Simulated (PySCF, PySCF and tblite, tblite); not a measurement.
# C₄H₈O: conformers and averaged spectra

Which conformers does C₄H₈O (`C=COCC`) populate, and what do their averaged NMR parameters look like?

Programs: PySCF 2.14.0 with density-fitted response routines of our own, and tblite 0.8.0. All values are computed, except where a source is named. Atoms count from 0 throughout.

## 1. The molecule as given

13 atoms, charge 0, multiplicity 1; geometry from: MMFF94s geometry.

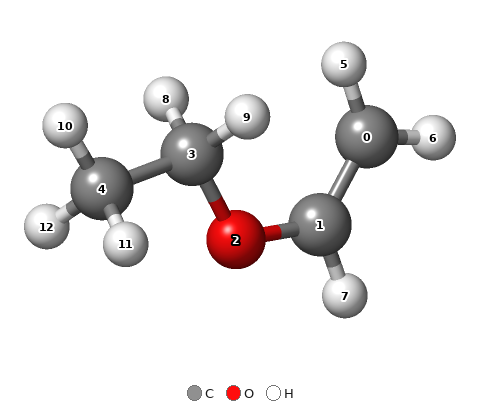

The starting geometry (carbon grey, oxygen red, hydrogen white), atoms numbered.

## 2. GFN2-xTB relaxation, conformer 1

The job: settings as JSON, then the geometry in Å.

```
{"job": {"xc": "GFN2-xTB", "basis": "xTB", "kind": "relax"}, "charge": 0, "multiplicity": 1}
C     -1.712000    -1.456600     0.267300
C     -1.321800    -0.710100    -0.780900
O     -0.251500     0.142500    -0.855400
C      0.550400     0.313200     0.296000
C      1.650900     1.296600    -0.013600
H     -1.222800    -1.452700     1.224400
H     -2.591000    -2.090900     0.166200
H     -1.832600    -0.729500    -1.718200
H      1.005500    -0.656900     0.587100
H     -0.055000     0.691300     1.139400
H      2.300900     1.453200     0.841300
H      1.222500     2.258100    -0.320500
H      2.252300     0.942300    -0.850600
```

Command:

```
> OMP_NUM_THREADS=1 python ens_run.py task.json out
```

The driver reads the study from task.json and runs its stages one after another.

Output:

```text
step      E/eV     max force
  0    -453.66468    1.500
  1    -453.69080    0.926
  2    -453.70022    0.263
  3    -453.70303    0.125
  4    -453.70442    0.088
  5    -453.70499    0.075
  6    -453.70560    0.054
  7    -453.70585    0.037
  8    -453.70585    0.037
  9    -453.70594    0.032
 10    -453.70621    0.034
 11    -453.70627    0.025
 12    -453.70639    0.030
 13    -453.70650    0.028
 14    -453.70659    0.024
 15    -453.70665    0.016
 16    -453.70668    0.014
 17    -453.70669    0.011
 18    -453.70671    0.013
 19    -453.70673    0.011
 20    -453.70674    0.010
 21    -453.70675    0.007
 22    -453.70676    0.007
 23    -453.70676    0.006
 24    -453.70677    0.004
 25    -453.70677    0.003
```

The energy fell by 0.042 eV, and the atoms moved 0.02 Å (root mean square).

**GFN2-xTB relaxation, conformer 2**

The job: settings as JSON, then the geometry in Å.

```
{"job": {"xc": "GFN2-xTB", "basis": "xTB", "kind": "relax"}, "charge": 0, "multiplicity": 1}
C      2.449100     0.415100    -0.620900
C      1.173800     0.445600    -0.199600
O      0.485300    -0.715300     0.024300
C     -0.723000    -0.522300     0.771400
C     -1.890300    -0.200700    -0.126800
H      2.940300    -0.524800    -0.808700
H      2.989500     1.339500    -0.798600
H      0.651900     1.368800    -0.001200
H     -0.589700     0.225200     1.563900
H     -0.929400    -1.481200     1.290300
H     -1.729800     0.749900    -0.653700
H     -2.823800    -0.133300     0.437600
H     -2.008400    -0.966100    -0.895800
```

Output:

```text
step      E/eV     max force
  0    -453.56431    1.490
  1    -453.59757    1.121
  2    -453.61081    0.289
  3    -453.61539    0.214
  4    -453.62004    0.138
  5    -453.62193    0.128
  6    -453.62392    0.115
  7    -453.62481    0.097
  8    -453.62566    0.080
  9    -453.62657    0.091
 10    -453.62752    0.081
 11    -453.62831    0.072
 12    -453.62903    0.070
 13    -453.62981    0.084
 14    -453.63060    0.081
 15    -453.63119    0.057
 16    -453.63163    0.060
 17    -453.63210    0.058
 18    -453.63268    0.068
 19    -453.63337    0.070
 20    -453.63412    0.085
 21    -453.63498    0.089
 22    -453.63615    0.094
 23    -453.63771    0.125
 24    -453.63938    0.120
 25    -453.64079    0.082
 26    -453.64197    0.078
 27    -453.64306    0.086
 28    -453.64428    0.107
 29    -453.64566    0.111
 30    -453.64695    0.094
 31    -453.64784    0.071
 32    -453.64841    0.053
 33    -453.64899    0.065
 34    -453.64952    0.053
 35    -453.64981    0.032
 36    -453.64981    0.032
 37    -453.64990    0.031
 38    -453.65010    0.024
 39    -453.65015    0.026
 40    -453.65027    0.026
 41    -453.65038    0.030
 42    -453.65050    0.035
 43    -453.65060    0.036
 44    -453.65070    0.027
 45    -453.65081    0.029
 46    -453.65092    0.028
 47    -453.65102    0.028
 48    -453.65111    0.026
 49    -453.65118    0.026
 50    -453.65127    0.024
 51    -453.65135    0.025
 52    -453.65143    0.024
 53    -453.65150    0.021
 54    -453.65158    0.029
 55    -453.65167    0.030
 56    -453.65175    0.028
 57    -453.65182    0.022
 58    -453.65188    0.018
 59    -453.65194    0.023
 60    -453.65201    0.023
 61    -453.65209    0.022
 62    -453.65216    0.023
 63    -453.65223    0.024
 64    -453.65232    0.025
 65    -453.65241    0.023
 66    -453.65247    0.015
 67    -453.65251    0.012
 68    -453.65253    0.013
 69    -453.65256    0.013
 70    -453.65258    0.013
 71    -453.65260    0.011
 72    -453.65261    0.009
 73    -453.65262    0.010
 74    -453.65264    0.009
 75    -453.65265    0.008
 76    -453.65266    0.007
 77    -453.65266    0.008
 78    -453.65267    0.009
 79    -453.65268    0.007
 80    -453.65269    0.007
 81    -453.65269    0.008
 82    -453.65270    0.012
 83    -453.65272    0.019
 84    -453.65274    0.023
 85    -453.65278    0.022
 86    -453.65280    0.013
 87    -453.65282    0.009
 88    -453.65283    0.010
 89    -453.65285    0.011
 90    -453.65286    0.009
 91    -453.65287    0.009
 92    -453.65288    0.009
 93    -453.65289    0.007
 94    -453.65290    0.006
 95    -453.65290    0.004
 96    -453.65290    0.003
```

Gain 0.089 eV; displacement 0.22 Å root mean square.

GFN2-xTB relaxation, conformer 3:

The job: settings as JSON, then the geometry in Å.

```
{"job": {"xc": "GFN2-xTB", "basis": "xTB", "kind": "relax"}, "charge": 0, "multiplicity": 1}
C     -2.624200    -0.006700     0.198300
C     -1.405400    -0.480500     0.023300
O     -0.289600     0.307700     0.180100
C      0.898300    -0.310700    -0.291500
C      2.042500     0.662700    -0.115500
H     -2.796100     1.039400     0.445800
H     -3.501300    -0.639200     0.087200
H     -1.203500    -1.517500    -0.204300
H      0.802000    -0.598100    -1.338100
H      1.097000    -1.218700     0.315500
H      1.848600     1.575000    -0.698900
H      2.981800     0.221600    -0.461000
H      2.145700     0.965400     0.934900
```

Output:

```text
step      E/eV     max force
  0    -453.57255    0.777
  1    -453.59827    0.522
  2    -453.60215    0.332
  3    -453.60414    0.118
  4    -453.60512    0.112
  5    -453.60584    0.102
  6    -453.60642    0.078
  7    -453.60680    0.064
  8    -453.60721    0.060
  9    -453.60766    0.065
 10    -453.60807    0.057
 11    -453.60836    0.051
 12    -453.60857    0.050
 13    -453.60885    0.061
 14    -453.60925    0.072
 15    -453.60966    0.059
 16    -453.60994    0.039
 17    -453.60994    0.039
 18    -453.61005    0.033
 19    -453.61043    0.041
 20    -453.61054    0.040
 21    -453.61069    0.032
 22    -453.61082    0.036
 23    -453.61095    0.032
 24    -453.61109    0.036
 25    -453.61119    0.030
 26    -453.61125    0.023
 27    -453.61130    0.024
 28    -453.61139    0.037
 29    -453.61149    0.042
 30    -453.61161    0.038
 31    -453.61174    0.034
 32    -453.61189    0.041
 33    -453.61208    0.048
 34    -453.61227    0.044
 35    -453.61241    0.033
 36    -453.61250    0.025
 37    -453.61258    0.028
 38    -453.61264    0.024
 39    -453.61269    0.014
 40    -453.61271    0.013
 41    -453.61272    0.012
 42    -453.61273    0.011
 43    -453.61275    0.012
 44    -453.61277    0.014
 45    -453.61279    0.014
 46    -453.61281    0.014
 47    -453.61284    0.016
 48    -453.61288    0.016
 49    -453.61293    0.017
 50    -453.61297    0.014
 51    -453.61300    0.015
 52    -453.61304    0.015
 53    -453.61307    0.014
 54    -453.61311    0.016
 55    -453.61315    0.014
 56    -453.61318    0.014
 57    -453.61321    0.010
 58    -453.61322    0.007
 59    -453.61323    0.005
 60    -453.61323    0.005
 61    -453.61324    0.004
```

Relaxing gained 0.041 eV and moved the atoms by 0.08 Å on average (rms).

## 3. DFT optimisation, conformer 1: PBE0-D3(BJ)/def2-SVP

The job: settings as JSON, then the geometry in Å.

```
{"job": {"kind": "geom", "xc": "PBE0", "basis": "def2-SVP", "d3": "d3bj", "grid": 1, "maxiter": 40}, "charge": 0, "multiplicity": 1}
C     -1.704436    -1.439200     0.261091
C     -1.304450    -0.707579    -0.767391
O     -0.257340     0.142086    -0.847077
C      0.549468     0.304205     0.304116
C      1.648457     1.300812    -0.027805
H     -1.209835    -1.442730     1.215385
H     -2.566170    -2.071973     0.164377
H     -1.824406    -0.726330    -1.716460
H      0.982507    -0.663704     0.592983
H     -0.064165     0.672353     1.138202
H      2.288669     1.449678     0.837077
H      1.210609     2.252493    -0.316439
H      2.246704     0.930377    -0.855785
```

Output:

```text
step   0  E = -231.99275530  max force = 0.013419
step   1  E = -231.99412911  max force = 0.001997
step   2  E = -231.99414142  max force = 0.000420
optimisation converged
```

Wall time 19 s (1 thread of Intel Xeon Platinum 8175M at 2.50GHz, shared host); peak memory 0.45 GiB.

Gain 0.038 eV; displacement 0.02 Å root mean square.

## 4. DFT optimisation, conformer 2: PBE0-D3(BJ)/def2-SVP

The job: settings as JSON, then the geometry in Å.

```
{"job": {"kind": "geom", "xc": "PBE0", "basis": "def2-SVP", "d3": "d3bj", "grid": 1, "maxiter": 40}, "charge": 0, "multiplicity": 1}
C      2.318659     0.413227    -0.739120
C      1.200529     0.432610    -0.032889
O      0.539174    -0.699567     0.318588
C     -0.753030    -0.524759     0.857344
C     -1.790828    -0.205264    -0.215222
H      2.739227    -0.511116    -1.089907
H      2.839681     1.322548    -0.969121
H      0.769139     1.363115     0.326795
H     -0.742075     0.268338     1.618851
H     -0.992787    -1.474079     1.343259
H     -1.548359     0.732107    -0.711762
H     -2.775426    -0.120625     0.236390
H     -1.808291    -0.996048    -0.960932
```

Output:

```text
step   0  E = -231.98853873  max force = 0.013836
step   1  E = -231.98989786  max force = 0.003041
step   2  E = -231.98991277  max force = 0.001109
step   3  E = -231.98990994  max force = 0.001465
step   4  E = -231.98992881  max force = 0.000256
step   5  E = -231.98992954  max force = 0.000112
optimisation converged
```

Run time: 36 s. Hardware: 1 thread of Intel Xeon Platinum 8175M at 2.50GHz, shared host; peak memory 0.46 GiB.

The energy fell by 0.038 eV, and the atoms moved 0.04 Å (root mean square).

## 5. DFT optimisation, conformer 3: PBE0-D3(BJ)/def2-SVP

The job: settings as JSON, then the geometry in Å.

```
{"job": {"kind": "geom", "xc": "PBE0", "basis": "def2-SVP", "d3": "d3bj", "grid": 1, "maxiter": 40}, "charge": 0, "multiplicity": 1}
C     -2.624603    -0.000601     0.238831
C     -1.414276    -0.469984    -0.015865
O     -0.305478     0.310214     0.033812
C      0.913591    -0.317667    -0.310438
C      2.041708     0.678968    -0.100578
H     -2.779167     1.031802     0.492747
H     -3.482236    -0.643922     0.199896
H     -1.248409    -1.512024    -0.274019
H      0.882735    -0.641402    -1.361478
H      1.068979    -1.206514     0.318569
H      1.877252     1.558192    -0.717155
H      2.991531     0.225450    -0.369207
H      2.073985     0.987973     0.940523
```

Output:

```text
step   0  E = -231.98863921  max force = 0.015488
step   1  E = -231.98992811  max force = 0.003219
step   2  E = -231.98993376  max force = 0.001458
step   3  E = -231.98994690  max force = 0.000696
step   4  E = -231.98994917  max force = 0.000152
optimisation converged
```

Run time: 26 s. Hardware: 1 thread of Intel Xeon Platinum 8175M at 2.50GHz, shared host; peak memory 0.45 GiB.

Gain 0.036 eV; displacement 0.02 Å root mean square.

## 6. Shieldings, conformer 1: PBE0/pcSseg-1 in chloroform

The job: settings as JSON, then the geometry in Å.

```
{"job": {"xc": "PBE0", "basis": "pcSseg-1", "solvent": "chloroform", "kind": "nmr", "pop": true}, "charge": 0, "multiplicity": 1}
C     -1.723935    -1.520744     0.330361
C     -1.324482    -0.783117    -0.712834
O     -0.290664     0.067090    -0.783755
C      0.500713     0.237444     0.368961
C      1.584463     1.239194     0.059361
H     -1.224368    -1.513805     1.300060
H     -2.594639    -2.166572     0.214140
H     -1.852882    -0.817261    -1.670832
H      0.931462    -0.736334     0.670961
H     -0.134911     0.581939     1.206980
H      2.228261     1.392605     0.937589
H      1.148504     2.207843    -0.226092
H      2.211107     0.888033    -0.773669
```

Output:

```text
coarse grid: 10392 points
cycle   1  E = -232.0382997883  dE =  4.848e-01  |g| = 5.097e-01  |ddm| = 2.978e+00
cycle   2  E = -232.0150346424  dE =  2.327e-02  |g| = 6.356e-01  |ddm| = 7.772e-01
cycle   3  E = -232.0905265609  dE = -7.549e-02  |g| = 8.437e-02  |ddm| = 4.546e-01
cycle   4  E = -232.0916960941  dE = -1.170e-03  |g| = 3.113e-02  |ddm| = 6.625e-02
cycle   5  E = -232.0918944723  dE = -1.984e-04  |g| = 1.014e-02  |ddm| = 2.735e-02
cycle   6  E = -232.0919183554  dE = -2.388e-05  |g| = 2.607e-03  |ddm| = 8.875e-03
cycle   7  E = -232.0919199530  dE = -1.598e-06  |g| = 2.780e-04  |ddm| = 1.873e-03
final grid: 99016 points
cycle   8  E = -232.1327791775  dE = -3.006e-05  |g| = 1.104e-02  |ddm| = 2.775e-02
cycle   9  E = -232.1327542040  dE =  2.497e-05  |g| = 1.624e-02  |ddm| = 1.534e-02
cycle  10  E = -232.1328025629  dE = -4.836e-05  |g| = 1.813e-03  |ddm| = 9.854e-03
cycle  11  E = -232.1328033246  dE = -7.617e-07  |g| = 1.895e-04  |ddm| = 1.543e-03
cycle  12  E = -232.1328033297  dE = -5.169e-09  |g| = 1.225e-04  |ddm| = 2.110e-04
cycle  13  E = -232.1328033334  dE = -3.632e-09  |g| = 1.963e-05  |ddm| = 9.257e-05
cycle  14  E = -232.1328033334  dE = -8.049e-11  |g| = 6.757e-06  |ddm| = 1.668e-05
converged SCF energy = -232.1328033334

GIAO shielding tensors (ppm)
atom      isotropic    diamagn.    paramagn.     s11        s22        s33       span
  0 C       97.796     258.681    -160.885      5.900    114.897    172.591    166.691
  1 C       24.638     249.650    -225.012    -86.755     55.983    104.686    191.441
  2 O      188.258     399.485    -211.227     73.684    214.342    276.749    203.065
  3 C      121.985     249.154    -127.169    102.033    102.750    161.172     59.140
  4 C      168.733     246.200     -77.466    154.981    167.137    184.082     29.101
  5 H       27.108      32.571      -5.463     24.739     24.824     31.761      7.022
  6 H       27.140      28.620      -1.480     25.739     25.832     29.849      4.110
  7 H       24.534      29.186      -4.653     21.174     25.543     26.885      5.711
  8 H       27.754      32.436      -4.682     23.573     28.202     31.488      7.915
  9 H       27.754      32.488      -4.734     23.574     28.250     31.437      7.863
 10 H       30.029      27.959       2.070     25.951     27.480     36.655     10.704
 11 H       29.807      28.942       0.865     26.070     27.711     35.639      9.570
 12 H       29.805      28.925       0.880     26.067     27.722     35.626      9.559
```

Wall time 22 s (1 thread of Intel Xeon Platinum 8175M at 2.50GHz, shared host); peak memory 0.7 GiB.

Key values: HOMO -6.71 eV, LUMO 0.95 eV; dipole 1.21 D.

Orbitals, density, ELF and potential are computed afterwards from the orbital file.

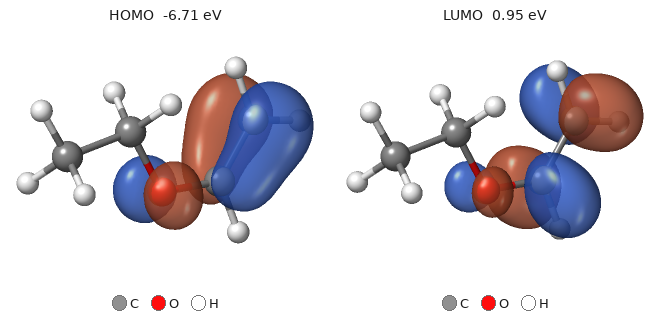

Frontier orbitals at PBE0/pcSseg-1; each surface holds 70 % of the orbital's density, blue and red mark the sign.

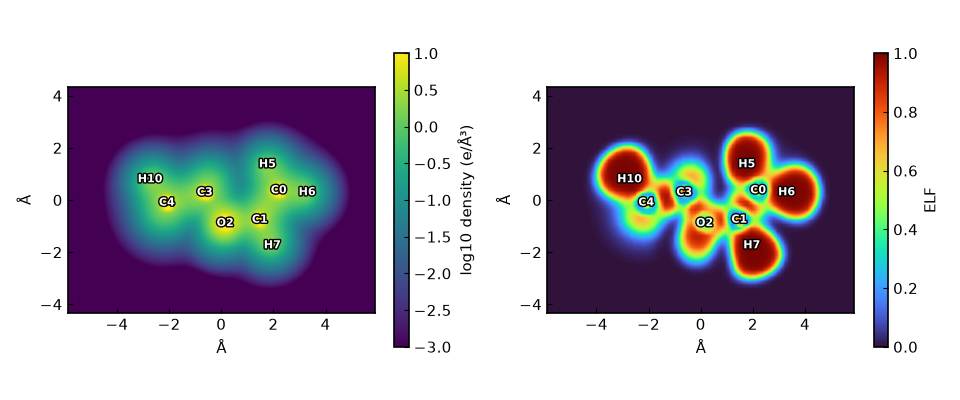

Density (left) and ELF (right) in a plane through or near 9 of the atoms.

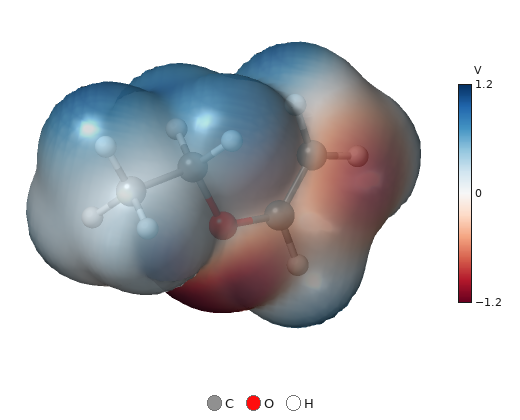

Electrostatic potential on the surface of density 0.002 e/bohr³; red is low, blue high. It runs from -1.20 V near O2 to 0.87 V near H10.

## 7. Single-point energy, conformer 1: r2SCAN/def2-TZVP in chloroform

Changed since step 6:

```diff
@@ -1,2 +1,2 @@
-{"job": {"xc": "PBE0", "basis": "pcSseg-1", "solvent": "chloroform", "kind": "nmr", "pop": true}, "charge": 0, "multiplicity": 1}
+{"job": {"xc": "r2SCAN", "basis": "def2-TZVP", "solvent": "chloroform", "kind": "sp"}, "charge": 0, "multiplicity": 1}
 C     -1.723935    -1.520744     0.330361
```

Output:

```text
coarse grid: 45680 points
cycle   1  E = -232.3045704237  dE =  3.499e-01  |g| = 6.148e-01  |ddm| = 2.487e+00
cycle   2  E = -232.2133021861  dE =  9.127e-02  |g| = 9.209e-01  |ddm| = 1.135e+00
cycle   3  E = -232.3798985683  dE = -1.666e-01  |g| = 1.652e-01  |ddm| = 7.727e-01
cycle   4  E = -232.3848548542  dE = -4.956e-03  |g| = 5.249e-02  |ddm| = 1.208e-01
cycle   5  E = -232.3853706522  dE = -5.158e-04  |g| = 2.409e-02  |ddm| = 4.724e-02
cycle   6  E = -232.3855203907  dE = -1.497e-04  |g| = 4.743e-03  |ddm| = 1.842e-02
cycle   7  E = -232.3855258511  dE = -5.460e-06  |g| = 4.705e-04  |ddm| = 3.399e-03
final grid: 99016 points
cycle   8  E = -232.3869563151  dE = -1.143e-06  |g| = 2.010e-03  |ddm| = 5.930e-03
cycle   9  E = -232.3869540979  dE =  2.217e-06  |g| = 3.950e-03  |ddm| = 3.628e-03
cycle  10  E = -232.3869569362  dE = -2.838e-06  |g| = 4.046e-04  |ddm| = 2.633e-03
cycle  11  E = -232.3869569746  dE = -3.842e-08  |g| = 1.254e-04  |ddm| = 3.160e-04
cycle  12  E = -232.3869569780  dE = -3.393e-09  |g| = 3.476e-05  |ddm| = 8.353e-05
cycle  13  E = -232.3869569783  dE = -3.041e-10  |g| = 6.238e-06  |ddm| = 2.754e-05
converged SCF energy = -232.3869569783
```

It took 23 s on 1 thread of Intel Xeon Platinum 8175M at 2.50GHz, shared host; peak memory 0.81 GiB.

In short: HOMO -5.73 eV, LUMO 0.07 eV; dipole 1.21 D.

## 8. Shieldings, conformer 2: PBE0/pcSseg-1 in chloroform

The job: settings as JSON, then the geometry in Å.

```
{"job": {"xc": "PBE0", "basis": "pcSseg-1", "solvent": "chloroform", "kind": "nmr", "pop": false}, "charge": 0, "multiplicity": 1}
C      2.390743     0.641752    -0.718809
C      1.271830     0.665888     0.007161
O      0.573574    -0.440743     0.321366
C     -0.716958    -0.243679     0.855043
C     -1.746146     0.054589    -0.214626
H      2.779317    -0.294966    -1.123597
H      2.937073     1.566911    -0.901533
H      0.872805     1.605380     0.417573
H     -0.691664     0.564954     1.610781
H     -0.967116    -1.174997     1.384724
H     -1.514728     0.994293    -0.739400
H     -2.748978     0.149111     0.229088
H     -1.769997    -0.753746    -0.960449
```

Output:

```text
coarse grid: 10392 points
cycle   1  E = -232.0314657143  dE =  4.751e-01  |g| = 5.268e-01  |ddm| = 2.987e+00
cycle   2  E = -232.0051770286  dE =  2.629e-02  |g| = 6.605e-01  |ddm| = 7.950e-01
cycle   3  E = -232.0873411091  dE = -8.216e-02  |g| = 8.100e-02  |ddm| = 4.604e-01
cycle   4  E = -232.0884211932  dE = -1.080e-03  |g| = 2.897e-02  |ddm| = 6.067e-02
cycle   5  E = -232.0885890676  dE = -1.679e-04  |g| = 1.003e-02  |ddm| = 2.513e-02
cycle   6  E = -232.0886120593  dE = -2.299e-05  |g| = 2.777e-03  |ddm| = 8.846e-03
cycle   7  E = -232.0886138657  dE = -1.806e-06  |g| = 3.491e-04  |ddm| = 2.147e-03
final grid: 99016 points
cycle   8  E = -232.1295481439  dE = -2.037e-05  |g| = 1.072e-02  |ddm| = 2.179e-02
cycle   9  E = -232.1295253908  dE =  2.275e-05  |g| = 1.567e-02  |ddm| = 1.478e-02
cycle  10  E = -232.1295702058  dE = -4.482e-05  |g| = 1.617e-03  |ddm| = 9.230e-03
cycle  11  E = -232.1295708006  dE = -5.948e-07  |g| = 1.931e-04  |ddm| = 1.327e-03
cycle  12  E = -232.1295708063  dE = -5.739e-09  |g| = 1.151e-04  |ddm| = 2.123e-04
cycle  13  E = -232.1295708096  dE = -3.298e-09  |g| = 1.794e-05  |ddm| = 8.825e-05
cycle  14  E = -232.1295708097  dE = -6.418e-11  |g| = 5.888e-06  |ddm| = 1.504e-05
converged SCF energy = -232.1295708097

GIAO shielding tensors (ppm)
atom      isotropic    diamagn.    paramagn.     s11        s22        s33       span
  0 C       92.721     255.426    -162.706     -7.936    123.870    162.228    170.165
  1 C       23.501     255.585    -232.083    -80.569     59.882     91.191    171.760
  2 O      200.441     399.267    -198.826     98.216    224.227    278.880    180.664
  3 C      115.502     244.753    -129.250     86.604     92.670    167.233     80.629
  4 C      167.385     249.297     -81.913    151.335    166.975    183.843     32.508
  5 H       26.689      30.731      -4.042     24.009     25.063     30.995      6.985
  6 H       27.030      28.805      -1.775     24.870     25.826     30.394      5.524
  7 H       25.037      31.400      -6.363     23.090     23.838     28.183      5.093
  8 H       27.650      30.242      -2.591     23.371     27.817     31.763      8.392
  9 H       27.286      29.465      -2.179     22.740     27.123     31.995      9.256
 10 H       29.997      30.670      -0.673     26.074     29.286     34.631      8.557
 11 H       30.341      28.371       1.970     26.668     27.241     37.114     10.446
 12 H       30.006      30.065      -0.059     26.523     27.998     35.497      8.974
```

It took 15 s on 1 thread of Intel Xeon Platinum 8175M at 2.50GHz, shared host; peak memory 0.67 GiB.

In short: HOMO -6.55 eV, LUMO 0.78 eV; dipole 2.34 D.

## 9. Single-point energy, conformer 2: r2SCAN/def2-TZVP in chloroform

Changed since step 8:

```diff
@@ -1,2 +1,2 @@
-{"job": {"xc": "PBE0", "basis": "pcSseg-1", "solvent": "chloroform", "kind": "nmr", "pop": false}, "charge": 0, "multiplicity": 1}
+{"job": {"xc": "r2SCAN", "basis": "def2-TZVP", "solvent": "chloroform", "kind": "sp"}, "charge": 0, "multiplicity": 1}
 C      2.390743     0.641752    -0.718809
```

Output:

```text
coarse grid: 45680 points
cycle   1  E = -232.2973808789  dE =  3.433e-01  |g| = 6.300e-01  |ddm| = 2.490e+00
cycle   2  E = -232.1990789862  dE =  9.830e-02  |g| = 9.491e-01  |ddm| = 1.190e+00
cycle   3  E = -232.3769915816  dE = -1.779e-01  |g| = 1.600e-01  |ddm| = 8.335e-01
cycle   4  E = -232.3815525117  dE = -4.561e-03  |g| = 5.104e-02  |ddm| = 1.185e-01
cycle   5  E = -232.3820070000  dE = -4.545e-04  |g| = 2.585e-02  |ddm| = 4.922e-02
cycle   6  E = -232.3821824479  dE = -1.754e-04  |g| = 5.061e-03  |ddm| = 2.028e-02
cycle   7  E = -232.3821886019  dE = -6.154e-06  |g| = 6.913e-04  |ddm| = 3.877e-03
final grid: 99016 points
cycle   8  E = -232.3836477126  dE = -1.073e-06  |g| = 2.150e-03  |ddm| = 6.603e-03
cycle   9  E = -232.3836453658  dE =  2.347e-06  |g| = 4.111e-03  |ddm| = 4.071e-03
cycle  10  E = -232.3836484411  dE = -3.075e-06  |g| = 4.702e-04  |ddm| = 2.874e-03
cycle  11  E = -232.3836484932  dE = -5.206e-08  |g| = 1.231e-04  |ddm| = 3.564e-04
cycle  12  E = -232.3836484962  dE = -3.040e-09  |g| = 4.720e-05  |ddm| = 9.297e-05
cycle  13  E = -232.3836484968  dE = -5.693e-10  |g| = 5.953e-06  |ddm| = 3.575e-05
converged SCF energy = -232.3836484968
```

Run time: 23 s. Hardware: 1 thread of Intel Xeon Platinum 8175M at 2.50GHz, shared host; peak memory 0.78 GiB.

Key values: HOMO -5.56 eV, LUMO -0.09 eV; dipole 2.27 D.

(Part 1 of 2 ends here.)
